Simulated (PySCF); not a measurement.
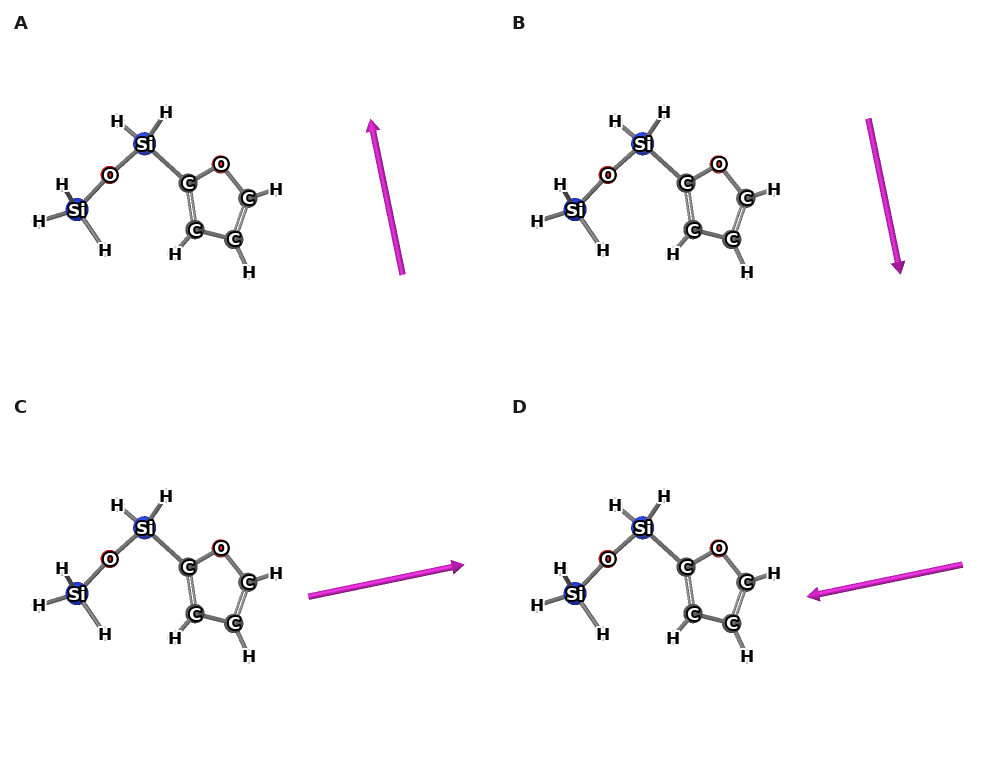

The same molecule four times, each with an arrow. Computed geometry: GFN2-xTB optimisation. No frequency run is at hand to confirm it as a minimum. Properties computed with PBE0/pcSseg-1, gas phase (PySCF 2.14.0).

**Which arrow points along the dipole moment, from the negative to the positive end?**

B. The dipole moment is 1.05 D.

The geometry is semi-empirical. Around Si such bond lengths and angles can be off by a tenth of an ångström or more and by several degrees, and values that hang on the shape move with them.

Time and hardware: the PBE0/pcSseg-1 NMR shielding run behind this (16 atoms in its input) took 53 s (wall time) on one thread of Arm Neoverse N1, with a peak memory of 0.9 GiB. The host was shared with other jobs, which can slow a run.
